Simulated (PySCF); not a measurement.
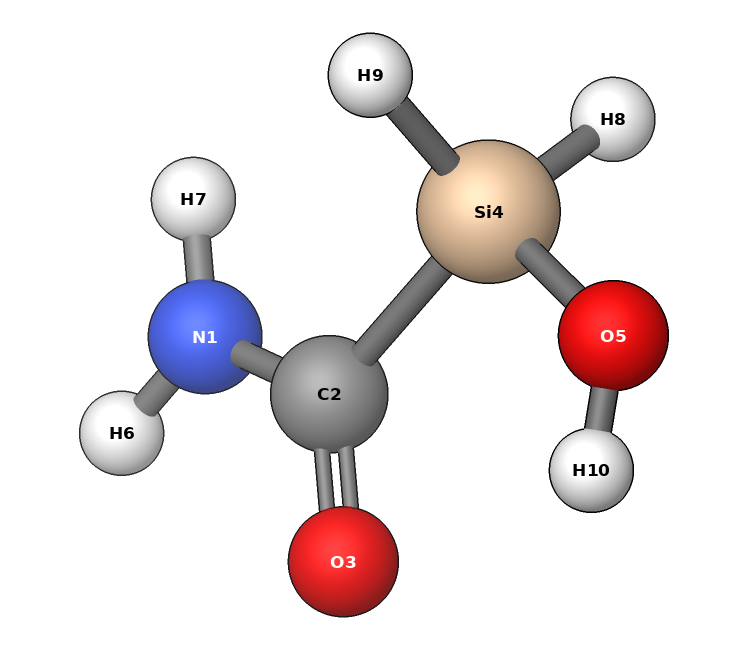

Computed geometry: GFN2-xTB optimisation. No frequency run is at hand to confirm it as a minimum. Properties computed with B3LYP/pcJ-1 indirect spin-spin coupling, non-relativistic, gas phase (PySCF 2.14.0). Isotopes: 13C, 1H, 15N, 17O, 29Si.

Give the spin–spin coupling constants of these pairs, with the number of bonds between them: Si4/H9, N1/O3, N1/Si4, O3/Si4.

| pair | bonds apart | J (Hz) |
| --- | --- | --- |
| Si4, H9 | 1 | −235.3 |
| N1, O3 | 2 | 0.7 |
| N1, Si4 | 2 | 18.3 |
| O3, Si4 | 2 | 5.8 |

The geometry is semi-empirical. Around Si such bond lengths and angles can be off by a tenth of an ångström or more and by several degrees, and values that hang on the shape move with them.

Run time: the B3LYP/pcJ-1 indirect spin-spin coupling run behind this (10 atoms in its input) took 36 s on one thread of Arm Neoverse N1, with a peak memory of 0.77 GiB. The host was shared, so the time is rough.
